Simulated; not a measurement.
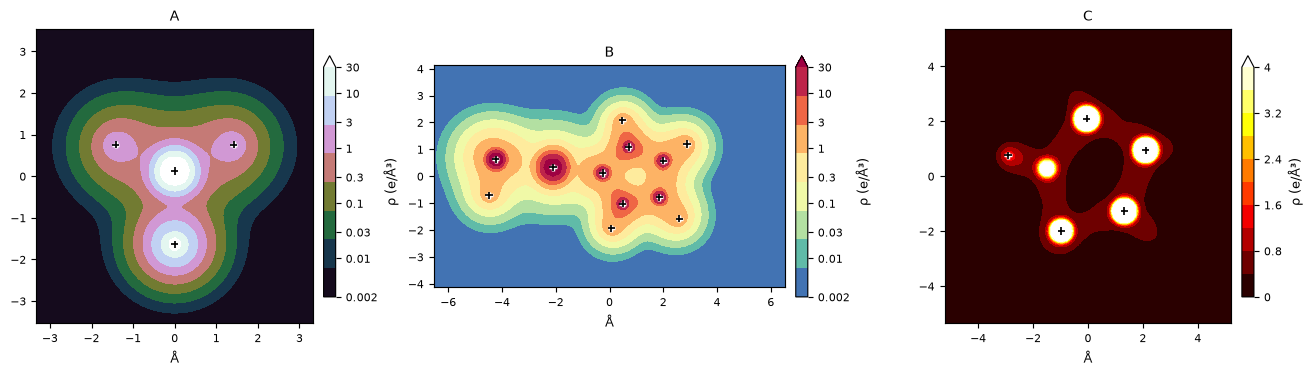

The electron density of 3 systems, each on a plane through atoms (crosses mark nuclei in the plane).

Method: RKS PBE0-D4/def2-TZVP.

System 1: FGaH2 (GaH2F), the molecular plane. Geometry: PBE0-D4/def2-TZVP.

```yaml
atoms:
  - { symbol: Ga, position_ang: [0.0647, 0.1076, -0.0003] }
  - { symbol: H, position_ang: [1.6079, -0.0868, 0.0146] }
  - { symbol: H, position_ang: [-0.8311, 1.3792, -0.0190] }
  - { symbol: F, position_ang: [-0.8415, -1.3999, 0.0047] }
```

System 2: C3H5CuN2S (Cu(IH)(SH)), the molecular plane. Geometry: r2SCAN-D4/def2-SVP; not at a stationary point (largest force 1.3 eV/Å).

| atom | x (Å) | y (Å) | z (Å) |
| --- | --- | --- | --- |
| Cu | -0.2187 | 0.1744 | -2.1124 |
| C | -0.0469 | 0.1020 | -0.2589 |
| N | -0.2552 | 1.0965 | 0.6531 |
| C | -0.0345 | 0.6900 | 1.9562 |
| C | 0.3278 | -0.6224 | 1.8831 |
| N | 0.3117 | -0.9466 | 0.5386 |
| H | -0.5400 | 2.0285 | 0.3755 |
| H | -0.1515 | 1.3499 | 2.8118 |
| H | 0.5898 | -1.3335 | 2.6620 |
| H | 0.5377 | -1.8582 | 0.1587 |
| S | -0.4324 | 0.3087 | -4.2414 |
| H | -0.0877 | -0.9893 | -4.4262 |

System 3: H6Si8, the plane of atoms Si7, Si3 and Si8. Geometry: PBE-D4/def2-SVP.

```csv
atom,x (Å),y (Å),z (Å)
Si,-0.1732,3.8241,0.6724
Si,-1.0540,-1.9128,-0.8442
Si,-1.1567,2.0159,-0.3652
Si,1.5185,-0.1944,0.8430
Si,-0.2297,-1.6158,1.6628
Si,1.1890,-1.8252,-0.7673
Si,1.2147,2.0338,0.1870
Si,-1.6887,-0.1267,0.4451
H,2.8963,-0.3342,1.4446
H,-1.9311,2.2689,-1.6380
H,1.9016,-3.1603,-0.7119
H,-3.1570,-0.1948,0.7862
H,-1.7734,-3.2093,-1.1131
H,2.4435,2.4307,-0.6014
```

Q: Match each panel to its system.

A: Panel A is system 1, FGaH2: the plane holds Ga, H and F. Ga–F (1.76 Å): ρ is about 0.88 e/Å³ halfway. Panel B is system 2, C3H5CuN2S: the plane holds Cu, C, N, H and S. C–C (1.36 Å): ρ is about 2.3 e/Å³ halfway. Panel C is system 3, H6Si8: the plane holds Si and H.

Timing: 3 timed runs behind this (PBE0-D4/def2-TZVP single point; inputs of 4 to 14 atoms) took 0.6 to 23 s of wall time each, on 4 threads of Arm Neoverse V1 or Arm Neoverse V2. Launch command of the longest: `dft run in.yaml --threads 4 --pin off --events-out ev --progress --plain --max-ram 8704MiB`. The hosts were shared, so the times are rough. The program was a development build.
